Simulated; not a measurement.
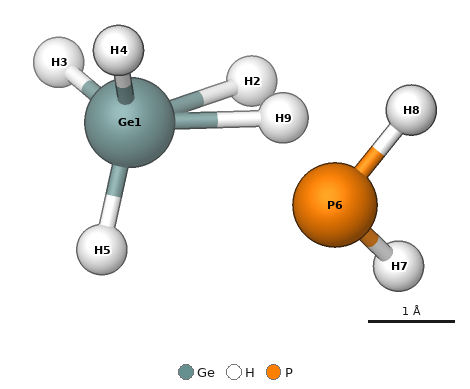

The starting structure (ball-and-stick view, seen at a tilt; atoms are numbered from 1 in the order of the input). Sticks mark near contacts. Bond lengths as drawn: Ge–H 1.52 to 1.83 Å and H–P 1.42 Å.

Molecular dynamics, with input and output: GePH₇ (part 1 of 3)

- system: GePH₇
- method: RHF/def2-SVP

It belongs to a series of runs on one base structure; here: dynamics from the highest image of the converged band. Figures and captions count atoms from 1; the log counts them from 0 in places.

The input:
```yaml
crystal:
  periodic: [false, false, false]
  atoms:
    - { symbol: Ge, position_ang: [-0.07286, 0.11267, -0.155703] }
    - { symbol: H, position_ang: [-0.00758, -0.536048, 1.558178] }
    - { symbol: H, position_ang: [1.475064, 0.034082, -0.046928] }
    - { symbol: H, position_ang: [-0.446876, 1.581284, -0.23316] }
    - { symbol: H, position_ang: [-0.506836, -0.919356, -1.180115] }
    - { symbol: P, position_ang: [-2.82509, -0.157335, 0.729711] }
    - { symbol: H, position_ang: [-2.942455, -1.471747, 1.252138] }
    - { symbol: H, position_ang: [-2.896146, 0.491178, 1.990121] }
    - { symbol: H, position_ang: [-0.88302, -0.446826, 1.37556] }
basis:
  gaussian: { orbitals: def2-SVP }
hamiltonian:
  xc: hf
md:
  timestep: 0.5
  n_steps: 200
  ensemble: nve
  temperature: 100.0
  initial_velocities: maxwell_boltzmann
  seed: 10234
```

Run on 1 thread of Arm Neoverse V2, 24 GiB of memory available, shared host.

Run as:
```bash
dft run input.yaml --threads 1 --pin off --max-ram 2048MiB --backend cpu --events-out ev --progress --plain --runs-dir out
```

The program's output:
```
Engine: dft, aarch64-unknown-linux-gnu
Functional definition: HF
  exchange = exact_x
  correlation = 0
901 factors; integrals over basis functions are off by at most 4.4e-4 eV
mean field evaluation 1: about -65839.8317 eV, gradient 1.8e1 eV
mean field evaluation 2: about -65839.8327 eV, gradient 1.8e1 eV
mean field evaluation 4: about -65841.3325 eV, gradient 2.4e0 eV
mean field evaluation 8: about -65841.3575 eV, gradient 4.7e-4 eV
mean field -65841.35745965 eV, -2419.6252577673 hartree, gradient 2.5e-5 eV, S^2 0.000000; 0 other end points of the search recorded, 0 dependent functions left out
the calculation of the forces begins
reference -65841.35745965 eV, -2419.6252577673 hartree; 27, 27 occupied and 58, 58 virtual orbitals, 901 factors
md step     0: t =     0.00 fs  T =   100.0 K  F+E_penalty+E_count = -65841.35745965 eV  E_kin = 0.090482 eV  conserved = -65841.26697766 eV  (30 SCF iters)
these checks for a lower state are left out or cut short: starts, cluster_reference, orbital_swaps, neighbouring_geometries, increment
901 factors; integrals over basis functions are off by at most 4.3e-4 eV
mean field evaluation 16: about -65841.3564 eV, gradient 1.1e-5 eV
mean field -65841.35636376 eV, -2419.6252174939 hartree, gradient 1.1e-5 eV, S^2 0.000000; 0 other end points of the search recorded, 0 dependent functions left out
the calculation of the forces begins
reference -65841.35636376 eV, -2419.6252174939 hartree; 27, 27 occupied and 58, 58 virtual orbitals, 901 factors
md step     1: t =     0.50 fs  T =    98.8 K  F+E_penalty+E_count = -65841.35636376 eV  E_kin = 0.089396 eV  conserved = -65841.26696754 eV  (25 SCF iters)
[... from here on the SCF iterations and repeated set-up lines of each step are left out, up to the last step ...]
md step     2: t =     1.00 fs  T =    95.5 K  F+E_penalty+E_count = -65841.35330240 eV  E_kin = 0.086365 eV  conserved = -65841.26693692 eV  (25 SCF iters)
md step     3: t =     1.50 fs  T =    90.5 K  F+E_penalty+E_count = -65841.34876010 eV  E_kin = 0.081869 eV  conserved = -65841.26689061 eV  (25 SCF iters)
md step     4: t =     2.00 fs  T =    84.7 K  F+E_penalty+E_count = -65841.34346405 eV  E_kin = 0.076627 eV  conserved = -65841.26683714 eV  (25 SCF iters)
md step     5: t =     2.50 fs  T =    79.0 K  F+E_penalty+E_count = -65841.33825698 eV  E_kin = 0.071472 eV  conserved = -65841.26678543 eV  (25 SCF iters)
md step     6: t =     3.00 fs  T =    74.3 K  F+E_penalty+E_count = -65841.33395330 eV  E_kin = 0.067210 eV  conserved = -65841.26674372 eV  (25 SCF iters)
md step     7: t =     3.50 fs  T =    71.3 K  F+E_penalty+E_count = -65841.33120998 eV  E_kin = 0.064493 eV  conserved = -65841.26671650 eV  (25 SCF iters)
md step     8: t =     4.00 fs  T =    70.5 K  F+E_penalty+E_count = -65841.33045259 eV  E_kin = 0.063748 eV  conserved = -65841.26670429 eV  (25 SCF iters)
md step     9: t =     4.50 fs  T =    72.0 K  F+E_penalty+E_count = -65841.33187589 eV  E_kin = 0.065175 eV  conserved = -65841.26670122 eV  (24 SCF iters)
md step    10: t =     5.00 fs  T =    76.1 K  F+E_penalty+E_count = -65841.33553267 eV  E_kin = 0.068836 eV  conserved = -65841.26669702 eV  (24 SCF iters)
md step    11: t =     5.50 fs  T =    82.7 K  F+E_penalty+E_count = -65841.34149442 eV  E_kin = 0.074816 eV  conserved = -65841.26667833 eV  (24 SCF iters)
md step    12: t =     6.00 fs  T =    92.2 K  F+E_penalty+E_count = -65841.35006357 eV  E_kin = 0.083434 eV  conserved = -65841.26662999 eV  (24 SCF iters)
md step    13: t =     6.50 fs  T =   105.5 K  F+E_penalty+E_count = -65841.36201564 eV  E_kin = 0.095480 eV  conserved = -65841.26653588 eV  (24 SCF iters)
md step    14: t =     7.00 fs  T =   124.3 K  F+E_penalty+E_count = -65841.37885972 eV  E_kin = 0.112481 eV  conserved = -65841.26637901 eV  (25 SCF iters)
md step    15: t =     7.50 fs  T =   151.4 K  F+E_penalty+E_count = -65841.40311788 eV  E_kin = 0.136977 eV  conserved = -65841.26614098 eV  (24 SCF iters)
md step    16: t =     8.00 fs  T =   191.0 K  F+E_penalty+E_count = -65841.43863053 eV  E_kin = 0.172829 eV  conserved = -65841.26580201 eV  (23 SCF iters)
md step    17: t =     8.50 fs  T =   249.3 K  F+E_penalty+E_count = -65841.49088438 eV  E_kin = 0.225537 eV  conserved = -65841.26534729 eV  (23 SCF iters)
md step    18: t =     9.00 fs  T =   334.3 K  F+E_penalty+E_count = -65841.56729633 eV  E_kin = 0.302518 eV  conserved = -65841.26477784 eV  (23 SCF iters)
md step    19: t =     9.50 fs  T =   456.6 K  F+E_penalty+E_count = -65841.67727423 eV  E_kin = 0.413134 eV  conserved = -65841.26414034 eV  (23 SCF iters)
md step    20: t =    10.00 fs  T =   627.8 K  F+E_penalty+E_count = -65841.83162914 eV  E_kin = 0.568049 eV  conserved = -65841.26358027 eV  (23 SCF iters)
md step    21: t =    10.50 fs  T =   858.9 K  F+E_penalty+E_count = -65842.04056637 eV  E_kin = 0.777148 eV  conserved = -65841.26341831 eV  (22 SCF iters)
md step    22: t =    11.00 fs  T =  1154.9 K  F+E_penalty+E_count = -65842.30915803 eV  E_kin = 1.044939 eV  conserved = -65841.26421860 eV  (22 SCF iters)
md step    23: t =    11.50 fs  T =  1505.9 K  F+E_penalty+E_count = -65842.62935202 eV  E_kin = 1.362582 eV  conserved = -65841.26677030 eV  (21 SCF iters)
md step    24: t =    12.00 fs  T =  1875.6 K  F+E_penalty+E_count = -65842.96894026 eV  E_kin = 1.697072 eV  conserved = -65841.27186801 eV  (25 SCF iters)
md step    25: t =    12.50 fs  T =  2189.8 K  F+E_penalty+E_count = -65843.26114329 eV  E_kin = 1.981408 eV  conserved = -65841.27973508 eV  (21 SCF iters)
md step    26: t =    13.00 fs  T =  2338.2 K  F+E_penalty+E_count = -65843.40438271 eV  E_kin = 2.115616 eV  conserved = -65841.28876645 eV  (21 SCF iters)
md step    27: t =    13.50 fs  T =  2208.5 K  F+E_penalty+E_count = -65843.29184238 eV  E_kin = 1.998299 eV  conserved = -65841.29354363 eV  (21 SCF iters)
md step    28: t =    14.00 fs  T =  1779.8 K  F+E_penalty+E_count = -65842.89581485 eV  E_kin = 1.610435 eV  conserved = -65841.28537949 eV  (20 SCF iters)
md step    29: t =    14.50 fs  T =  1238.0 K  F+E_penalty+E_count = -65842.38349010 eV  E_kin = 1.120187 eV  conserved = -65841.26330286 eV  (22 SCF iters)
md step    30: t =    15.00 fs  T =   943.6 K  F+E_penalty+E_count = -65842.10125650 eV  E_kin = 0.853807 eV  conserved = -65841.24744950 eV  (20 SCF iters)
md step    31: t =    15.50 fs  T =  1132.0 K  F+E_penalty+E_count = -65842.28143593 eV  E_kin = 1.024252 eV  conserved = -65841.25718429 eV  (21 SCF iters)
md step    32: t =    16.00 fs  T =  1667.3 K  F+E_penalty+E_count = -65842.78694034 eV  E_kin = 1.508631 eV  conserved = -65841.27830885 eV  (21 SCF iters)
md step    33: t =    16.50 fs  T =  2217.5 K  F+E_penalty+E_count = -65843.29517561 eV  E_kin = 2.006437 eV  conserved = -65841.28873820 eV  (22 SCF iters)
md step    34: t =    17.00 fs  T =  2568.4 K  F+E_penalty+E_count = -65843.61068914 eV  E_kin = 2.323907 eV  conserved = -65841.28678217 eV  (21 SCF iters)
md step    35: t =    17.50 fs  T =  2695.8 K  F+E_penalty+E_count = -65843.71980690 eV  E_kin = 2.439259 eV  conserved = -65841.28054793 eV  (21 SCF iters)
md step    36: t =    18.00 fs  T =  2666.9 K  F+E_penalty+E_count = -65843.68819759 eV  E_kin = 2.413025 eV  conserved = -65841.27517233 eV  (22 SCF iters)
md step    37: t =    18.50 fs  T =  2553.5 K  F+E_penalty+E_count = -65843.58220608 eV  E_kin = 2.310489 eV  conserved = -65841.27171705 eV  (22 SCF iters)
md step    38: t =    19.00 fs  T =  2405.8 K  F+E_penalty+E_count = -65843.44645158 eV  E_kin = 2.176774 eV  conserved = -65841.26967747 eV  (22 SCF iters)
md step    39: t =    19.50 fs  T =  2253.5 K  F+E_penalty+E_count = -65843.30742071 eV  E_kin = 2.038981 eV  conserved = -65841.26843965 eV  (22 SCF iters)
md step    40: t =    20.00 fs  T =  2114.7 K  F+E_penalty+E_count = -65843.18107834 eV  E_kin = 1.913462 eV  conserved = -65841.26761668 eV  (22 SCF iters)
md step    41: t =    20.50 fs  T =  2001.6 K  F+E_penalty+E_count = -65843.07810286 eV  E_kin = 1.811105 eV  conserved = -65841.26699764 eV  (22 SCF iters)
md step    42: t =    21.00 fs  T =  1923.3 K  F+E_penalty+E_count = -65843.00674006 eV  E_kin = 1.740263 eV  conserved = -65841.26647749 eV  (23 SCF iters)
md step    43: t =    21.50 fs  T =  1887.8 K  F+E_penalty+E_count = -65842.97415307 eV  E_kin = 1.708132 eV  conserved = -65841.26602078 eV  (22 SCF iters)
md step    44: t =    22.00 fs  T =  1902.2 K  F+E_penalty+E_count = -65842.98677268 eV  E_kin = 1.721121 eV  conserved = -65841.26565119 eV  (22 SCF iters)
md step    45: t =    22.50 fs  T =  1972.1 K  F+E_penalty+E_count = -65843.04984642 eV  E_kin = 1.784405 eV  conserved = -65841.26544183 eV  (21 SCF iters)
md step    46: t =    23.00 fs  T =  2100.8 K  F+E_penalty+E_count = -65843.16632060 eV  E_kin = 1.900822 eV  conserved = -65841.26549811 eV  (21 SCF iters)
md step    47: t =    23.50 fs  T =  2286.9 K  F+E_penalty+E_count = -65843.33522641 eV  E_kin = 2.069274 eV  conserved = -65841.26595227 eV  (21 SCF iters)
md step    48: t =    24.00 fs  T =  2522.9 K  F+E_penalty+E_count = -65843.54972765 eV  E_kin = 2.282781 eV  conserved = -65841.26694657 eV  (29 SCF iters)
md step    49: t =    24.50 fs  T =  2792.2 K  F+E_penalty+E_count = -65843.79504774 eV  E_kin = 2.526426 eV  conserved = -65841.26862189 eV  (27 SCF iters)
md step    50: t =    25.00 fs  T =  3067.4 K  F+E_penalty+E_count = -65844.04655732 eV  E_kin = 2.775479 eV  conserved = -65841.27107787 eV  (27 SCF iters)
md step    51: t =    25.50 fs  T =  3309.6 K  F+E_penalty+E_count = -65844.26882166 eV  E_kin = 2.994591 eV  conserved = -65841.27423091 eV  (27 SCF iters)
md step    52: t =    26.00 fs  T =  3470.9 K  F+E_penalty+E_count = -65844.41796007 eV  E_kin = 3.140508 eV  conserved = -65841.27745246 eV  (27 SCF iters)
md step    53: t =    26.50 fs  T =  3507.1 K  F+E_penalty+E_count = -65844.45242990 eV  E_kin = 3.173329 eV  conserved = -65841.27910057 eV  (27 SCF iters)
md step    54: t =    27.00 fs  T =  3405.2 K  F+E_penalty+E_count = -65844.35781441 eV  E_kin = 3.081070 eV  conserved = -65841.27674463 eV  (27 SCF iters)
md step    55: t =    27.50 fs  T =  3216.3 K  F+E_penalty+E_count = -65844.17967057 eV  E_kin = 2.910167 eV  conserved = -65841.26950350 eV  (27 SCF iters)
md step    56: t =    28.00 fs  T =  3059.9 K  F+E_penalty+E_count = -65844.03013526 eV  E_kin = 2.768656 eV  conserved = -65841.26147893 eV  (28 SCF iters)
md step    57: t =    28.50 fs  T =  3057.0 K  F+E_penalty+E_count = -65844.02597736 eV  E_kin = 2.766040 eV  conserved = -65841.25993720 eV  (28 SCF iters)
md step    58: t =    29.00 fs  T =  3230.3 K  F+E_penalty+E_count = -65844.18949029 eV  E_kin = 2.922843 eV  conserved = -65841.26664723 eV  (28 SCF iters)
md step    59: t =    29.50 fs  T =  3480.8 K  F+E_penalty+E_count = -65844.42488495 eV  E_kin = 3.149534 eV  conserved = -65841.27535133 eV  (22 SCF iters)
md step    60: t =    30.00 fs  T =  3671.9 K  F+E_penalty+E_count = -65844.60219936 eV  E_kin = 3.322398 eV  conserved = -65841.27980120 eV  (22 SCF iters)
md step    61: t =    30.50 fs  T =  3722.4 K  F+E_penalty+E_count = -65844.64700443 eV  E_kin = 3.368057 eV  conserved = -65841.27894723 eV  (22 SCF iters)
md step    62: t =    31.00 fs  T =  3632.5 K  F+E_penalty+E_count = -65844.56173326 eV  E_kin = 3.286776 eV  conserved = -65841.27495745 eV  (22 SCF iters)
md step    63: t =    31.50 fs  T =  3456.7 K  F+E_penalty+E_count = -65844.39806249 eV  E_kin = 3.127713 eV  conserved = -65841.27034961 eV  (22 SCF iters)
md step    64: t =    32.00 fs  T =  3263.7 K  F+E_penalty+E_count = -65844.22004704 eV  E_kin = 2.953102 eV  conserved = -65841.26694528 eV  (22 SCF iters)
md step    65: t =    32.50 fs  T =  3106.1 K  F+E_penalty+E_count = -65844.07605968 eV  E_kin = 2.810465 eV  conserved = -65841.26559457 eV  (22 SCF iters)
md step    66: t =    33.00 fs  T =  3005.2 K  F+E_penalty+E_count = -65843.98525452 eV  E_kin = 2.719196 eV  conserved = -65841.26605863 eV  (22 SCF iters)
md step    67: t =    33.50 fs  T =  2954.0 K  F+E_penalty+E_count = -65843.94017859 eV  E_kin = 2.672814 eV  conserved = -65841.26736451 eV  (22 SCF iters)
md step    68: t =    34.00 fs  T =  2930.8 K  F+E_penalty+E_count = -65843.92038847 eV  E_kin = 2.651869 eV  conserved = -65841.26851994 eV  (22 SCF iters)
md step    69: t =    34.50 fs  T =  2915.4 K  F+E_penalty+E_count = -65843.90692183 eV  E_kin = 2.637902 eV  conserved = -65841.26901951 eV  (22 SCF iters)
md step    70: t =    35.00 fs  T =  2897.1 K  F+E_penalty+E_count = -65843.89018948 eV  E_kin = 2.621330 eV  conserved = -65841.26885996 eV  (22 SCF iters)
md step    71: t =    35.50 fs  T =  2876.0 K  F+E_penalty+E_count = -65843.87058696 eV  E_kin = 2.602299 eV  conserved = -65841.26828771 eV  (22 SCF iters)
md step    72: t =    36.00 fs  T =  2859.8 K  F+E_penalty+E_count = -65843.85516024 eV  E_kin = 2.587586 eV  conserved = -65841.26757430 eV  (29 SCF iters)
md step    73: t =    36.50 fs  T =  2858.8 K  F+E_penalty+E_count = -65843.85362288 eV  E_kin = 2.586711 eV  conserved = -65841.26691155 eV  (22 SCF iters)
md step    74: t =    37.00 fs  T =  2883.4 K  F+E_penalty+E_count = -65843.87534104 eV  E_kin = 2.608925 eV  conserved = -65841.26641604 eV  (22 SCF iters)
md step    75: t =    37.50 fs  T =  2941.2 K  F+E_penalty+E_count = -65843.92744056 eV  E_kin = 2.661281 eV  conserved = -65841.26615967 eV  (22 SCF iters)
md step    76: t =    38.00 fs  T =  3036.4 K  F+E_penalty+E_count = -65844.01360375 eV  E_kin = 2.747392 eV  conserved = -65841.26621197 eV  (21 SCF iters)
md step    77: t =    38.50 fs  T =  3167.8 K  F+E_penalty+E_count = -65844.13297796 eV  E_kin = 2.866305 eV  conserved = -65841.26667340 eV  (21 SCF iters)
md step    78: t =    39.00 fs  T =  3327.8 K  F+E_penalty+E_count = -65844.27873293 eV  E_kin = 3.011036 eV  conserved = -65841.26769709 eV  (27 SCF iters)
md step    79: t =    39.50 fs  T =  3499.6 K  F+E_penalty+E_count = -65844.43601063 eV  E_kin = 3.166526 eV  conserved = -65841.26948418 eV  (27 SCF iters)
md step    80: t =    40.00 fs  T =  3655.2 K  F+E_penalty+E_count = -65844.57948607 eV  E_kin = 3.307283 eV  conserved = -65841.27220283 eV  (27 SCF iters)
md step    81: t =    40.50 fs  T =  3753.6 K  F+E_penalty+E_count = -65844.67201012 eV  E_kin = 3.396298 eV  conserved = -65841.27571225 eV  (27 SCF iters)
md step    82: t =    41.00 fs  T =  3746.3 K  F+E_penalty+E_count = -65844.66865887 eV  E_kin = 3.389684 eV  conserved = -65841.27897437 eV  (27 SCF iters)
md step    83: t =    41.50 fs  T =  3597.4 K  F+E_penalty+E_count = -65844.53440886 eV  E_kin = 3.254956 eV  conserved = -65841.27945260 eV  (27 SCF iters)
md step    84: t =    42.00 fs  T =  3323.9 K  F+E_penalty+E_count = -65844.28160476 eV  E_kin = 3.007548 eV  conserved = -65841.27405686 eV  (27 SCF iters)
md step    85: t =    42.50 fs  T =  3034.5 K  F+E_penalty+E_count = -65844.00908925 eV  E_kin = 2.745647 eV  conserved = -65841.26344233 eV  (27 SCF iters)
md step    86: t =    43.00 fs  T =  2903.0 K  F+E_penalty+E_count = -65843.88238729 eV  E_kin = 2.626735 eV  conserved = -65841.25565182 eV  (28 SCF iters)
md step    87: t =    43.50 fs  T =  3046.9 K  F+E_penalty+E_count = -65844.01592588 eV  E_kin = 2.756934 eV  conserved = -65841.25899190 eV  (28 SCF iters)
md step    88: t =    44.00 fs  T =  3415.3 K  F+E_penalty+E_count = -65844.36067345 eV  E_kin = 3.090252 eV  conserved = -65841.27042147 eV  (28 SCF iters)
md step    89: t =    44.50 fs  T =  3829.6 K  F+E_penalty+E_count = -65844.74504644 eV  E_kin = 3.465074 eV  conserved = -65841.27997278 eV  (28 SCF iters)
md step    90: t =    45.00 fs  T =  4123.2 K  F+E_penalty+E_count = -65845.01363729 eV  E_kin = 3.730748 eV  conserved = -65841.28288887 eV  (28 SCF iters)
```

Run time: the run behind this (9 atoms in its input) needed 3.7 min of wall time on one thread of Arm Neoverse V2. The machine was shared with other jobs. The program was a development build.
